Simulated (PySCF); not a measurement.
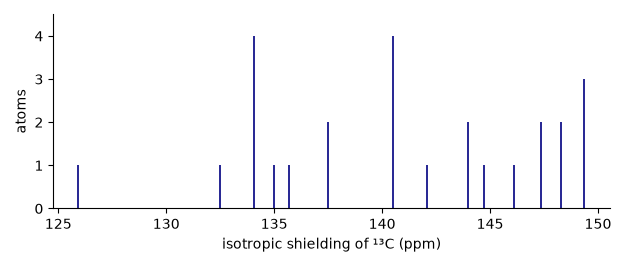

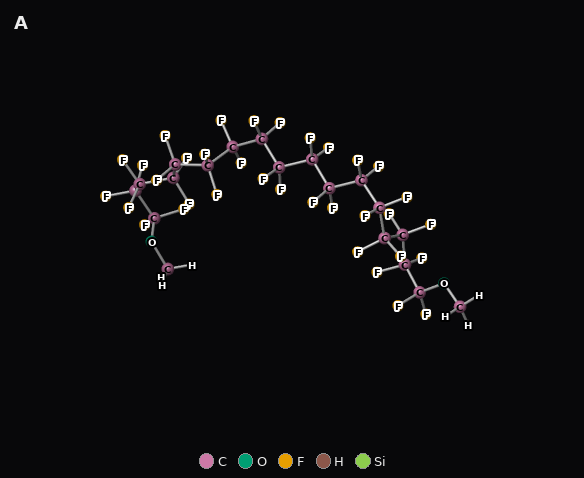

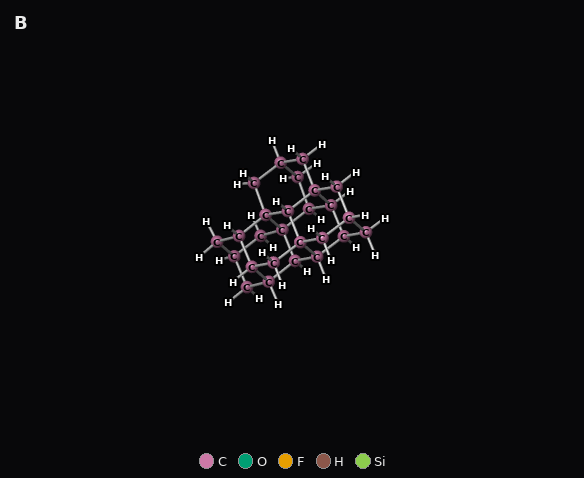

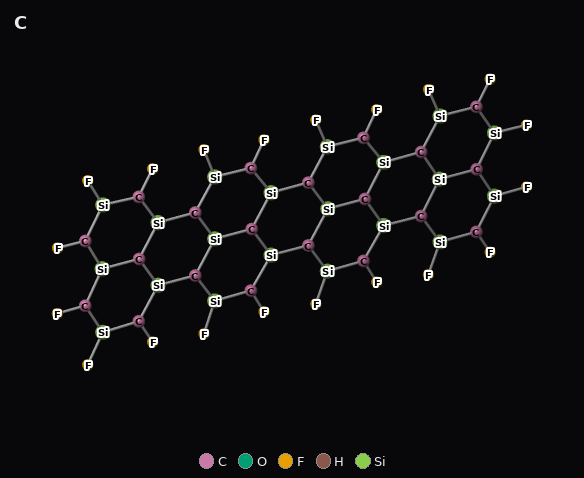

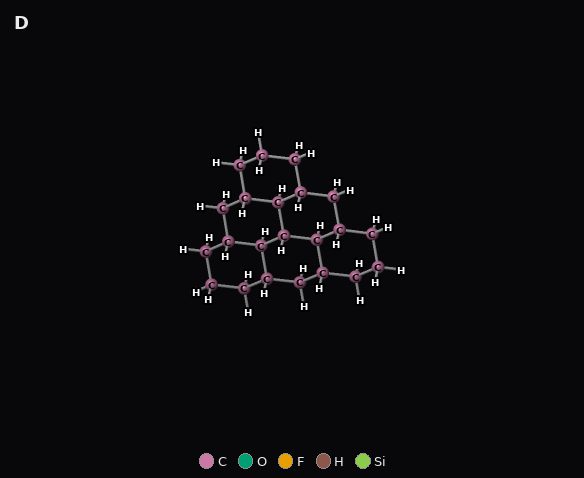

The sticks are computed shieldings of one of the molecules, for one fixed geometry (GFN2-xTB) without averaging over rotations. Low shielding means a high chemical shift. Method: GIAO KT3/pcSseg-1 NMR shielding, non-relativistic, gas phase (PySCF 2.14.0).

### Match the spectrum to a structure.

B, `C1[C@H]2C[C@H]3[C@@H]4C[C@@]56C[C@H]7C[C@H]8[C@@H]5[C@@H]([C@H]14)[C@]1(C2)[C@H]2C[C@@H]4C[C@](C7)([C@@H]82)[C@H]6[C@]31C4`. Its 26 C atoms give lines at 125.9, 132.5, 134.1 (4 atoms), 135.0, 135.7, 137.5 (2 atoms), 140.5 (4 atoms), 142.1, 144.0 (2 atoms), 144.7, 146.1, 147.3 (2 atoms), 148.3 (2 atoms), 149.4 (3 atoms) ppm.

Cost: 4 timed runs behind this (KT3/pcSseg-1 NMR shielding; inputs of 56 to 61 atoms) took 32 to 82 s of wall time each, on 2 to 8 threads of various AMD EPYC, Arm Neoverse and Intel Xeon processors. The hosts were shared with other jobs.
